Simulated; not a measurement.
**Run report: NaHg$_{3}$, geometry relaxation (part 1 of 2)**

System: NaHg$_{3}$ (8 atoms in the cell).
Method: DFT PBE, scalar-relativistic, plane waves, PAW.

The structure was made by a generator, so it may or may not be a known phase. The run did not end well. Figures and captions count atoms from 1; the log counts them from 0 in places.

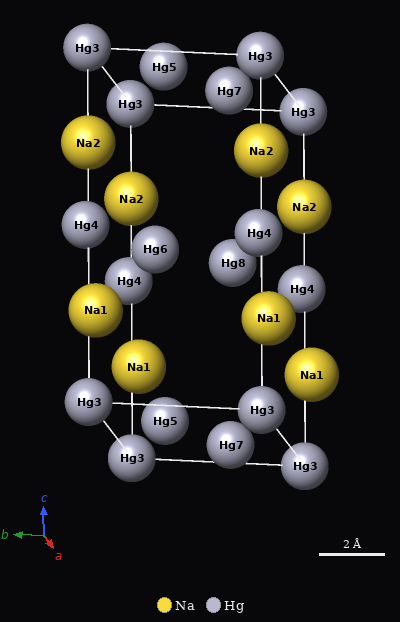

**Figure 1.** The structure as given in the input (spheres-only view of the cell of the calculation, seen at an oblique angle; atoms are numbered from 1 in the order of the input). An atom can appear more than once, as a periodic image.

Input file
```yaml
crystal:
  lattice:
    - [5.5678958067, 0.0439804737, -0.0436810656]
    - [-2.7458596958, 4.8557511924, -0.0939509882]
    - [-0.0924662313, -0.2830323384, 11.5895988577]
  atoms:
    - { symbol: Na, position: [-0.0352631456, -0.0488402492, 0.2537968408] }
    - { symbol: Na, position: [0.9932488553, 0.9975017442, 0.7309218374] }
    - { symbol: Hg, position: [0.0167806229, 0.0070705624, 0.0023712989] }
    - { symbol: Hg, position: [1.0041048326, 0.0174551795, 0.499966962] }
    - { symbol: Hg, position: [0.3560312101, 0.6497971729, 0.0107426773] }
    - { symbol: Hg, position: [0.3294302762, 0.6959265818, 0.4894405712] }
    - { symbol: Hg, position: [0.6660902961, 0.3483613381, -0.0008597825] }
    - { symbol: Hg, position: [0.6695770524, 0.3327276703, 0.5136195949] }
basis:
  ecutwfc: 420
kpoints:
  mp_grid: { grid: [6, 6, 2] }
hamiltonian:
  xc: pbe
scf:
  occupations: { method: gaussian, width: 0.2 }
  lower_state_search: "off"
output:
  forces: true
  stress: true
  eigenvalues: true
relax:
  adjacent_minimum: "off"
  f_tol: 0.025
  max_steps: 60
  cell: { stress_tol: 0.25 }
```

Machine: 1 thread of Intel Xeon (Granite Rapids), 16 GiB of memory available, shared host.

Command:
```bash
dft run input.yaml --threads 1 --pin off --max-ram 2560MiB --backend cpu --events-out ev --progress --plain --runs-dir out
```

Log
```
Engine: dft, x86_64-unknown-linux-gnu
Pseudopotentials: kind: paw
Pseudopotential: Na, paw, valence charge 9, recommended cutoff 420 eV (normal), Na.paw
Pseudopotential: Hg, paw, valence charge 20, recommended cutoff 420 eV (normal), Hg.paw
Functional definition: PBE
  parameter kappa = 0.804
  parameter beta = 0.06672455060314922
  exchange = pbe_x(kappa = kappa, mu = beta*pi^2/3)
  correlation = pbe_c(beta = beta)
Crystal: 8 atoms, lattice volume = 314.538 Å³
Basis set: ecut = 420 eV, 6161 PW (Γ), exchange–correlation on 80×80×160 points (8 copies of the dense FFT grid, shifted against one another)
Bands: 83, of which v1, the nominal top of the filled ones, is band 69 counted from 1 (68 counted from 0)
Symmetry: 1 space group operations
Space group: P1 (ITA 1), of the structure as read, at distance tolerance 6.8e-5 Å
k-points: 40 of 72 (time reversal used)
Non-local potential: Na, projectors of the file, l = 0: 3, l = 1: 2, l = 2: 1
Non-local potential: Hg, projectors of the file, l = 0: 3, l = 1: 2, l = 2: 2, l = 3: 1
PAW form: soft (Blöchl's): semilocal exchange-correlation on the pseudo side does not see the compensation charge
PAW one-centre angular grid: Na, 110 points (default); XC on 64 Gauss nodes
PAW one-centre angular grid: Hg, 590 points (default); XC on 64 Gauss nodes
Initial density: superposition of atomic densities (neutral atoms: chi_scale 0, normalization atom), corrected by the library's trained network
Initial wavefunctions: pseudopotential atomic-orbital guess
Functional: x = pbe(κ = 0.804, μ = 0.2195149727645171), c = pbe(β = 0.06672455060314922)
SCF iter   1: F=—  HF=-85853.367756 eV  |F-HF|=—  |Δ(HF+E_count)|=         —  Δρ=1.72e-3  dr2=1.38e-2  ethr=1.77e-3  ⟨swp⟩=6.8  Hψ=11884  notcnv=0
preconditioner: auto → LDOS  [metal: Δε(μ)=0.009 eV  Ē_g=9.280 eV  σ=0.200 eV  W_gap=0.03  n_scr=68 (ndim 8)  ℏωp=18.0 eV  f_vac=0.323  D(μ)=3.21/eV (n_scr^D=10)  β→1.0]
SCF iter   2: F=—  HF=-85853.376435 eV  |F-HF|=—  |Δ(HF+E_count)|=   8.68e-3  Δρ=1.38e-3  dr2=7.06e-3  ethr=9.97e-6  ⟨swp⟩=2.9  Hψ=6377  notcnv=0
SCF iter   3: F=—  HF=-85853.374920 eV  |F-HF|=—  |Δ(HF+E_count)|=   1.51e-3  Δρ=4.43e-4  dr2=8.38e-4  ethr=5.11e-6  ⟨swp⟩=2.0  Hψ=5456  notcnv=0
SCF iter   4: F=—  HF=-85853.374931 eV  |F-HF|=—  |Δ(HF+E_count)|=   1.13e-5  Δρ=9.22e-5  dr2=5.36e-5  ethr=6.07e-7  ⟨swp⟩=2.0  Hψ=4496  notcnv=0
SCF iter   5: F=—  HF=-85853.375131 eV  |F-HF|=—  |Δ(HF+E_count)|=   2.00e-4  Δρ=5.49e-5  dr2=1.33e-5  ethr=3.89e-8  ⟨swp⟩=2.0  Hψ=4800  notcnv=0
SCF iter   6: F=—  HF=-85853.375131 eV  |F-HF|=—  |Δ(HF+E_count)|=   7.31e-7  Δρ=1.04e-5  dr2=7.62e-7  ethr=9.66e-9  ⟨swp⟩=2.0  Hψ=5464  notcnv=0
SCF iter   7: F=—  HF=-85853.375131 eV  |F-HF|=—  |Δ(HF+E_count)|=   7.10e-7  Δρ=6.51e-6  dr2=1.56e-7  ethr=5.52e-10  ⟨swp⟩=2.0  Hψ=4800  notcnv=0
SCF iter   8: F=-85853.375131 eV  HF=-85853.375131 eV  |F-HF|=8.00e-10  |Δ(HF+E_count)|=   8.79e-9  Δρ=1.93e-6  dr2=1.46e-8  ethr=7.25e-11  ⟨swp⟩=9.8  Hψ=14498  notcnv=0
SCF 1 converged in 8 iterations: F = -85853.375131 eV  dr2 = 1.46e-8
  greatest PAW one-centre occupation: 1.000 electrons in one spin orbital (limit 2), on the Hg atom at site 3 (counted from 0), in its partial waves of l = 0
relax step   1: F+E_penalty+E_count = -85853.37513123 eV  Δ(F+E_penalty+E_count) = +0.000e0 eV  max|allowed force component| = 7.684e-1 eV/Å  Δτ_max = 0.0000 Å  P = +0.797 GPa  Ω = 314.538 Å³  (8 SCF iters, dr2 threshold 1.00e-7 eV, accepted)
Crystal: 8 atoms, lattice volume = 319.647 Å³
Basis set: ecut = 420 eV, 6279 PW (Γ), exchange–correlation on 80×80×160 points (8 copies of the dense FFT grid, shifted against one another)
Initial density: handed on by an earlier stage of this run
Initial wavefunctions: those handed on with the density
iter 1 solved again at ethr=8.66e-5 eV; its pass at ethr=3.10e-3 eV (dr2=1.20e-1 eV) is discarded
SCF iter   1: F=—  HF=-85853.557071 eV  |F-HF|=—  |Δ(HF+E_count)|=         —  Δρ=4.42e-3  dr2=1.23e-1  ethr=8.66e-5  ⟨swp⟩=1.0  Hψ=14571  notcnv=0
preconditioner: auto → LDOS  [metal: Δε(μ)=0.041 eV  Ē_g=9.214 eV  σ=0.200 eV  W_gap=0.12  n_scr=68 (ndim 8)  ℏωp=17.9 eV  f_vac=0.330  D(μ)=3.21/eV (n_scr^D=10)  β→1.0]
SCF iter   2: F=—  HF=-85853.533489 eV  |F-HF|=—  |Δ(HF+E_count)|=   2.36e-2  Δρ=1.78e-3  dr2=1.63e-2  ethr=8.66e-5  ⟨swp⟩=2.0  Hψ=5052  notcnv=0
SCF iter   3: F=—  HF=-85853.530390 eV  |F-HF|=—  |Δ(HF+E_count)|=   3.10e-3  Δρ=8.34e-4  dr2=3.72e-3  ethr=1.18e-5  ⟨swp⟩=2.0  Hψ=5416  notcnv=0
SCF iter   4: F=—  HF=-85853.529307 eV  |F-HF|=—  |Δ(HF+E_count)|=   1.08e-3  Δρ=1.35e-4  dr2=1.26e-4  ethr=2.69e-6  ⟨swp⟩=2.0  Hψ=4805  notcnv=0
SCF iter   5: F=—  HF=-85853.529403 eV  |F-HF|=—  |Δ(HF+E_count)|=   9.57e-5  Δρ=5.86e-5  dr2=1.26e-5  ethr=9.13e-8  ⟨swp⟩=2.0  Hψ=4844  notcnv=0
SCF iter   6: F=-85853.529401 eV  HF=-85853.529400 eV  |F-HF|=3.08e-7  |Δ(HF+E_count)|=   2.76e-6  Δρ=9.96e-6  dr2=4.62e-7  ethr=5.80e-10  ⟨swp⟩=7.3  Hψ=17571  notcnv=0
SCF 2 converged in 6 iterations: F = -85853.529401 eV  dr2 = 4.62e-7
relax step   2: F+E_penalty+E_count = -85853.52940061 eV  Δ(F+E_penalty+E_count) = -1.543e-1 eV  max|allowed force component| = 3.823e-1 eV/Å  Δτ_max = 0.1033 Å  P = +0.359 GPa  Ω = 319.647 Å³  energy of the carried Pulay correction = -7.705e-4 eV  (6 SCF iters, dr2 threshold 8.00e-7 eV, accepted)
Crystal: 8 atoms, lattice volume = 323.250 Å³
Basis set: ecut = 420 eV, 6357 PW (Γ), exchange–correlation on 80×80×160 points (8 copies of the dense FFT grid, shifted against one another)
iter 1 solved again at ethr=1.21e-4 eV; its pass at ethr=3.10e-3 eV (dr2=1.67e-1 eV) is discarded
SCF iter   1: F=—  HF=-85853.669471 eV  |F-HF|=—  |Δ(HF+E_count)|=         —  Δρ=6.52e-3  dr2=1.68e-1  ethr=1.21e-4  ⟨swp⟩=1.0  Hψ=14592  notcnv=0
preconditioner: auto → LDOS  [metal: Δε(μ)=0.024 eV  Ē_g=9.165 eV  σ=0.200 eV  W_gap=0.07  n_scr=68 (ndim 8)  ℏωp=17.8 eV  f_vac=0.329  D(μ)=3.17/eV (n_scr^D=10)  β→1.0]
SCF iter   2: F=—  HF=-85853.626337 eV  |F-HF|=—  |Δ(HF+E_count)|=   4.31e-2  Δρ=2.18e-3  dr2=2.09e-2  ethr=1.21e-4  ⟨swp⟩=2.0  Hψ=5420  notcnv=0
SCF iter   3: F=—  HF=-85853.621991 eV  |F-HF|=—  |Δ(HF+E_count)|=   4.35e-3  Δρ=9.34e-4  dr2=4.51e-3  ethr=1.51e-5  ⟨swp⟩=2.0  Hψ=5814  notcnv=0
SCF iter   4: F=—  HF=-85853.620607 eV  |F-HF|=—  |Δ(HF+E_count)|=   1.38e-3  Δρ=1.50e-4  dr2=1.20e-4  ethr=3.27e-6  ⟨swp⟩=2.0  Hψ=4806  notcnv=0
SCF iter   5: F=—  HF=-85853.620681 eV  |F-HF|=—  |Δ(HF+E_count)|=   7.35e-5  Δρ=5.81e-5  dr2=1.39e-5  ethr=8.71e-8  ⟨swp⟩=2.0  Hψ=5091  notcnv=0
SCF iter   6: F=-85853.620681 eV  HF=-85853.620680 eV  |F-HF|=3.51e-7  |Δ(HF+E_count)|=   5.80e-7  Δρ=1.19e-5  dr2=7.58e-7  ethr=5.80e-10  ⟨swp⟩=7.2  Hψ=18573  notcnv=0
SCF 3 converged in 6 iterations: F = -85853.620681 eV  dr2 = 7.58e-7
relax step   3: F+E_penalty+E_count = -85853.62068082 eV  Δ(F+E_penalty+E_count) = -9.128e-2 eV  max|allowed force component| = 1.490e-1 eV/Å  Δτ_max = 0.1950 Å  P = +0.084 GPa  Ω = 323.250 Å³  energy of the carried Pulay correction = -1.306e-3 eV  (6 SCF iters, dr2 threshold 8.00e-7 eV, accepted)
Crystal: 8 atoms, lattice volume = 323.506 Å³
Basis set: ecut = 420 eV, 6363 PW (Γ), exchange–correlation on 80×80×160 points (8 copies of the dense FFT grid, shifted against one another)
iter 1 solved again at ethr=8.12e-5 eV; its pass at ethr=3.10e-3 eV (dr2=1.12e-1 eV) is discarded
SCF iter   1: F=—  HF=-85853.727179 eV  |F-HF|=—  |Δ(HF+E_count)|=         —  Δρ=6.82e-3  dr2=1.13e-1  ethr=8.12e-5  ⟨swp⟩=1.0  Hψ=14515  notcnv=0
preconditioner: auto → LDOS  [metal: Δε(μ)=0.016 eV  Ē_g=9.148 eV  σ=0.200 eV  W_gap=0.04  n_scr=68 (ndim 8)  ℏωp=17.8 eV  f_vac=0.326  D(μ)=3.17/eV (n_scr^D=10)  β→1.0]
SCF iter   2: F=—  HF=-85853.687899 eV  |F-HF|=—  |Δ(HF+E_count)|=   3.93e-2  Δρ=2.14e-3  dr2=1.80e-2  ethr=8.12e-5  ⟨swp⟩=2.0  Hψ=5445  notcnv=0
SCF iter   3: F=—  HF=-85853.683331 eV  |F-HF|=—  |Δ(HF+E_count)|=   4.57e-3  Δρ=7.88e-4  dr2=2.98e-3  ethr=1.30e-5  ⟨swp⟩=2.0  Hψ=5853  notcnv=0
SCF iter   4: F=—  HF=-85853.682402 eV  |F-HF|=—  |Δ(HF+E_count)|=   9.29e-4  Δρ=1.32e-4  dr2=6.61e-5  ethr=2.16e-6  ⟨swp⟩=2.1  Hψ=4929  notcnv=0
SCF iter   5: F=—  HF=-85853.682553 eV  |F-HF|=—  |Δ(HF+E_count)|=   1.51e-4  Δρ=4.52e-5  dr2=8.83e-6  ethr=4.79e-8  ⟨swp⟩=2.0  Hψ=5153  notcnv=0
SCF iter   6: F=—  HF=-85853.682555 eV  |F-HF|=—  |Δ(HF+E_count)|=   2.23e-6  Δρ=1.22e-5  dr2=8.42e-7  ethr=6.40e-9  ⟨swp⟩=2.0  Hψ=5862  notcnv=0
SCF iter   7: F=-85853.682556 eV  HF=-85853.682556 eV  |F-HF|=2.07e-9  |Δ(HF+E_count)|=   4.25e-7  Δρ=5.51e-6  dr2=1.32e-7  ethr=5.80e-10  ⟨swp⟩=7.5  Hψ=13593  notcnv=0
SCF 4 converged in 7 iterations: F = -85853.682556 eV  dr2 = 1.32e-7
  greatest PAW one-centre occupation: 1.000 electrons in one spin orbital (limit 2), on the Hg atom at site 2 (counted from 0), in its partial waves of l = 0
relax step   4: F+E_penalty+E_count = -85853.68255556 eV  Δ(F+E_penalty+E_count) = -6.187e-2 eV  max|allowed force component| = 1.681e-1 eV/Å  Δτ_max = 0.2000 Å  P = -0.050 GPa  Ω = 323.506 Å³  energy of the carried Pulay correction = -1.344e-3 eV  (7 SCF iters, dr2 threshold 8.00e-7 eV, accepted)
Crystal: 8 atoms, lattice volume = 323.107 Å³
Basis set: ecut = 420 eV, 6351 PW (Γ), exchange–correlation on 80×80×160 points (8 copies of the dense FFT grid, shifted against one another)
iter 1 solved again at ethr=6.96e-5 eV; its pass at ethr=3.10e-3 eV (dr2=9.60e-2 eV) is discarded
SCF iter   1: F=—  HF=-85853.785131 eV  |F-HF|=—  |Δ(HF+E_count)|=         —  Δρ=6.33e-3  dr2=9.60e-2  ethr=6.96e-5  ⟨swp⟩=1.0  Hψ=14870  notcnv=0
preconditioner: auto → LDOS  [metal: Δε(μ)=0.024 eV  Ē_g=9.144 eV  σ=0.200 eV  W_gap=0.07  n_scr=68 (ndim 8)  ℏωp=17.8 eV  f_vac=0.323  D(μ)=3.18/eV (n_scr^D=10)  β→1.0]
SCF iter   2: F=—  HF=-85853.751619 eV  |F-HF|=—  |Δ(HF+E_count)|=   3.35e-2  Δρ=2.06e-3  dr2=1.74e-2  ethr=6.96e-5  ⟨swp⟩=2.0  Hψ=5332  notcnv=0
SCF iter   3: F=—  HF=-85853.747227 eV  |F-HF|=—  |Δ(HF+E_count)|=   4.39e-3  Δρ=7.59e-4  dr2=2.86e-3  ethr=1.26e-5  ⟨swp⟩=2.0  Hψ=5855  notcnv=0
SCF iter   4: F=—  HF=-85853.746371 eV  |F-HF|=—  |Δ(HF+E_count)|=   8.56e-4  Δρ=1.30e-4  dr2=6.58e-5  ethr=2.07e-6  ⟨swp⟩=2.9  Hψ=4924  notcnv=0
SCF iter   5: F=—  HF=-85853.746501 eV  |F-HF|=—  |Δ(HF+E_count)|=   1.30e-4  Δρ=4.39e-5  dr2=8.15e-6  ethr=4.77e-8  ⟨swp⟩=2.0  Hψ=5097  notcnv=0
SCF iter   6: F=—  HF=-85853.746503 eV  |F-HF|=—  |Δ(HF+E_count)|=   2.20e-6  Δρ=1.25e-5  dr2=8.25e-7  ethr=5.91e-9  ⟨swp⟩=2.0  Hψ=5852  notcnv=0
SCF iter   7: F=-85853.746504 eV  HF=-85853.746504 eV  |F-HF|=2.56e-8  |Δ(HF+E_count)|=   3.06e-7  Δρ=4.79e-6  dr2=1.04e-7  ethr=5.80e-10  ⟨swp⟩=7.4  Hψ=13500  notcnv=0
SCF 5 converged in 7 iterations: F = -85853.746504 eV  dr2 = 1.04e-7
relax step   5: F+E_penalty+E_count = -85853.74650355 eV  Δ(F+E_penalty+E_count) = -6.395e-2 eV  max|allowed force component| = 1.603e-1 eV/Å  Δτ_max = 0.1951 Å  P = -0.175 GPa  Ω = 323.107 Å³  energy of the carried Pulay correction = -1.285e-3 eV  (7 SCF iters, dr2 threshold 8.00e-7 eV, accepted)
Crystal: 8 atoms, lattice volume = 320.011 Å³
Basis set: ecut = 420 eV, 6281 PW (Γ), exchange–correlation on 80×80×160 points (8 copies of the dense FFT grid, shifted against one another)
iter 1 solved again at ethr=7.75e-5 eV; its pass at ethr=3.10e-3 eV (dr2=1.07e-1 eV) is discarded
SCF iter   1: F=—  HF=-85853.869285 eV  |F-HF|=—  |Δ(HF+E_count)|=         —  Δρ=6.78e-3  dr2=1.07e-1  ethr=7.75e-5  ⟨swp⟩=1.1  Hψ=14675  notcnv=0
preconditioner: auto → LDOS  [metal: Δε(μ)=0.036 eV  Ē_g=9.155 eV  σ=0.200 eV  W_gap=0.10  n_scr=70 (ndim 8)  ℏωp=17.9 eV  f_vac=0.316  D(μ)=3.20/eV (n_scr^D=12)  β→1.0]
SCF iter   2: F=—  HF=-85853.831189 eV  |F-HF|=—  |Δ(HF+E_count)|=   3.81e-2  Δρ=2.23e-3  dr2=1.99e-2  ethr=7.73e-5  ⟨swp⟩=2.0  Hψ=5403  notcnv=0
SCF iter   3: F=—  HF=-85853.826099 eV  |F-HF|=—  |Δ(HF+E_count)|=   5.09e-3  Δρ=8.15e-4  dr2=3.23e-3  ethr=1.44e-5  ⟨swp⟩=2.0  Hψ=5854  notcnv=0
SCF iter   4: F=—  HF=-85853.825151 eV  |F-HF|=—  |Δ(HF+E_count)|=   9.48e-4  Δρ=1.38e-4  dr2=7.83e-5  ethr=2.34e-6  ⟨swp⟩=2.2  Hψ=4814  notcnv=0
SCF iter   5: F=—  HF=-85853.825254 eV  |F-HF|=—  |Δ(HF+E_count)|=   1.03e-4  Δρ=5.43e-5  dr2=1.26e-5  ethr=5.68e-8  ⟨swp⟩=2.0  Hψ=5095  notcnv=0
SCF iter   6: F=—  HF=-85853.825255 eV  |F-HF|=—  |Δ(HF+E_count)|=   1.18e-6  Δρ=1.49e-5  dr2=1.02e-6  ethr=9.12e-9  ⟨swp⟩=2.0  Hψ=5856  notcnv=0
SCF iter   7: F=-85853.825255 eV  HF=-85853.825255 eV  |F-HF|=5.27e-8  |Δ(HF+E_count)|=   2.86e-7  Δρ=5.04e-6  dr2=1.03e-7  ethr=5.80e-10  ⟨swp⟩=7.0  Hψ=13324  notcnv=0
SCF 6 converged in 7 iterations: F = -85853.825255 eV  dr2 = 1.03e-7
relax step   6: F+E_penalty+E_count = -85853.82525528 eV  Δ(F+E_penalty+E_count) = -7.875e-2 eV  max|allowed force component| = 1.385e-1 eV/Å  Δτ_max = 0.1951 Å  P = -0.262 GPa  Ω = 320.011 Å³  energy of the carried Pulay correction = -8.249e-4 eV  (7 SCF iters, dr2 threshold 8.00e-7 eV, accepted)
Crystal: 8 atoms, lattice volume = 314.324 Å³
Basis set: ecut = 420 eV, 6173 PW (Γ), exchange–correlation on 80×80×160 points (8 copies of the dense FFT grid, shifted against one another)
iter 1 solved again at ethr=8.71e-5 eV; its pass at ethr=3.10e-3 eV (dr2=1.20e-1 eV) is discarded
SCF iter   1: F=—  HF=-85853.966254 eV  |F-HF|=—  |Δ(HF+E_count)|=         —  Δρ=7.23e-3  dr2=1.20e-1  ethr=8.71e-5  ⟨swp⟩=1.1  Hψ=15821  notcnv=0
preconditioner: auto → LDOS  [metal: Δε(μ)=0.048 eV  Ē_g=9.189 eV  σ=0.200 eV  W_gap=0.13  n_scr=70 (ndim 8)  ℏωp=18.0 eV  f_vac=0.306  D(μ)=3.21/eV (n_scr^D=14)  β→1.0]
SCF iter   2: F=—  HF=-85853.922598 eV  |F-HF|=—  |Δ(HF+E_count)|=   4.37e-2  Δρ=2.38e-3  dr2=2.07e-2  ethr=8.71e-5  ⟨swp⟩=2.0  Hψ=5513  notcnv=0
SCF iter   3: F=—  HF=-85853.917145 eV  |F-HF|=—  |Δ(HF+E_count)|=   5.45e-3  Δρ=8.81e-4  dr2=3.51e-3  ethr=1.50e-5  ⟨swp⟩=2.0  Hψ=5853  notcnv=0
SCF iter   4: F=—  HF=-85853.916075 eV  |F-HF|=—  |Δ(HF+E_count)|=   1.07e-3  Δρ=1.48e-4  dr2=9.45e-5  ethr=2.54e-6  ⟨swp⟩=2.0  Hψ=4806  notcnv=0
SCF iter   5: F=—  HF=-85853.916177 eV  |F-HF|=—  |Δ(HF+E_count)|=   1.02e-4  Δρ=6.86e-5  dr2=1.88e-5  ethr=6.85e-8  ⟨swp⟩=2.1  Hψ=5103  notcnv=0
SCF iter   6: F=—  HF=-85853.916175 eV  |F-HF|=—  |Δ(HF+E_count)|=   1.33e-6  Δρ=1.64e-5  dr2=1.11e-6  ethr=1.36e-8  ⟨swp⟩=2.0  Hψ=4813  notcnv=0
SCF iter   7: F=-85853.916176 eV  HF=-85853.916176 eV  |F-HF|=4.96e-8  |Δ(HF+E_count)|=   2.55e-7  Δρ=5.60e-6  dr2=1.08e-7  ethr=5.80e-10  ⟨swp⟩=7.1  Hψ=13337  notcnv=0
SCF 7 converged in 7 iterations: F = -85853.916176 eV  dr2 = 1.08e-7
relax step   7: F+E_penalty+E_count = -85853.91617563 eV  Δ(F+E_penalty+E_count) = -9.092e-2 eV  max|allowed force component| = 9.874e-2 eV/Å  Δτ_max = 0.1902 Å  P = -0.309 GPa  Ω = 314.324 Å³  energy of the carried Pulay correction = +3.264e-5 eV  (7 SCF iters, dr2 threshold 8.00e-7 eV, accepted)
Crystal: 8 atoms, lattice volume = 305.551 Å³
Basis set: ecut = 420 eV, 6003 PW (Γ), exchange–correlation on 80×80×160 points (8 copies of the dense FFT grid, shifted against one another)
iter 1 solved again at ethr=1.10e-4 eV; its pass at ethr=3.10e-3 eV (dr2=1.52e-1 eV) is discarded
SCF iter   1: F=—  HF=-85854.085500 eV  |F-HF|=—  |Δ(HF+E_count)|=         —  Δρ=8.14e-3  dr2=1.53e-1  ethr=1.10e-4  ⟨swp⟩=1.1  Hψ=14519  notcnv=0
preconditioner: auto → LDOS  [metal: Δε(μ)=0.025 eV  Ē_g=9.247 eV  σ=0.200 eV  W_gap=0.07  n_scr=70 (ndim 8)  ℏωp=18.3 eV  f_vac=0.290  D(μ)=3.19/eV (n_scr^D=14)  β→1.0]
SCF iter   2: F=—  HF=-85854.030302 eV  |F-HF|=—  |Δ(HF+E_count)|=   5.52e-2  Δρ=2.74e-3  dr2=2.44e-2  ethr=1.10e-4  ⟨swp⟩=2.0  Hψ=5603  notcnv=0
SCF iter   3: F=—  HF=-85854.023506 eV  |F-HF|=—  |Δ(HF+E_count)|=   6.80e-3  Δρ=1.02e-3  dr2=4.21e-3  ethr=1.77e-5  ⟨swp⟩=2.0  Hψ=5772  notcnv=0
SCF iter   4: F=—  HF=-85854.022163 eV  |F-HF|=—  |Δ(HF+E_count)|=   1.34e-3  Δρ=1.72e-4  dr2=1.27e-4  ethr=3.05e-6  ⟨swp⟩=2.0  Hψ=4820  notcnv=0
SCF iter   5: F=—  HF=-85854.022294 eV  |F-HF|=—  |Δ(HF+E_count)|=   1.31e-4  Δρ=9.09e-5  dr2=2.92e-5  ethr=9.23e-8  ⟨swp⟩=2.0  Hψ=5127  notcnv=0
SCF iter   6: F=—  HF=-85854.022289 eV  |F-HF|=—  |Δ(HF+E_count)|=   4.85e-6  Δρ=1.94e-5  dr2=1.42e-6  ethr=2.12e-8  ⟨swp⟩=2.0  Hψ=5605  notcnv=0
SCF iter   7: F=-85854.022289 eV  HF=-85854.022289 eV  |F-HF|=4.22e-8  |Δ(HF+E_count)|=   3.03e-7  Δρ=6.53e-6  dr2=1.40e-7  ethr=5.80e-10  ⟨swp⟩=7.2  Hψ=13333  notcnv=0
SCF 8 converged in 7 iterations: F = -85854.022289 eV  dr2 = 1.40e-7
relax step   8: F+E_penalty+E_count = -85854.02228919 eV  Δ(F+E_penalty+E_count) = -1.061e-1 eV  max|allowed force component| = 8.884e-2 eV/Å  Δτ_max = 0.1909 Å  P = -0.305 GPa  Ω = 305.551 Å³  energy of the carried Pulay correction = +1.386e-3 eV  (7 SCF iters, dr2 threshold 8.00e-7 eV, accepted)
```

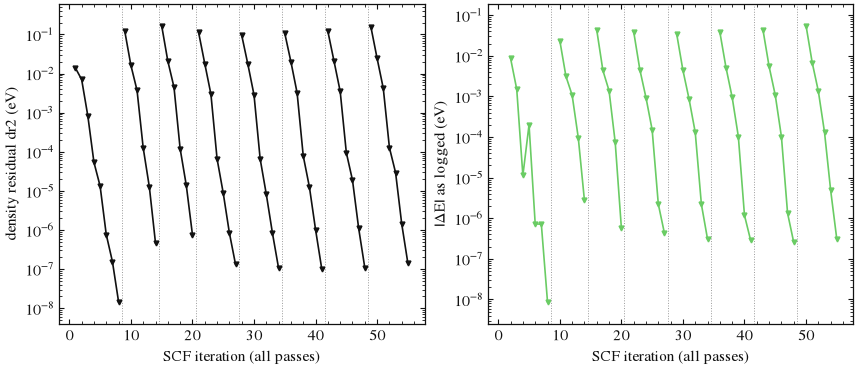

**Figure 2.** Convergence of the self-consistent field: density residual dr2 and size of the energy change against the SCF iteration. The dotted lines part the SCF passes of the relaxation: geometry steps, rejected trials and re-solves on a re-selected basis. The 8 passes take 6 to 8 iterations each, 55 in all.

Run time: the PBE cell relaxation behind this (8 atoms in its input) was stopped at its time limit after 5.2 min of wall time on one thread of Intel Xeon 6975P-C (Granite Rapids). The machine was shared, so the time is rough. The program was a development build.
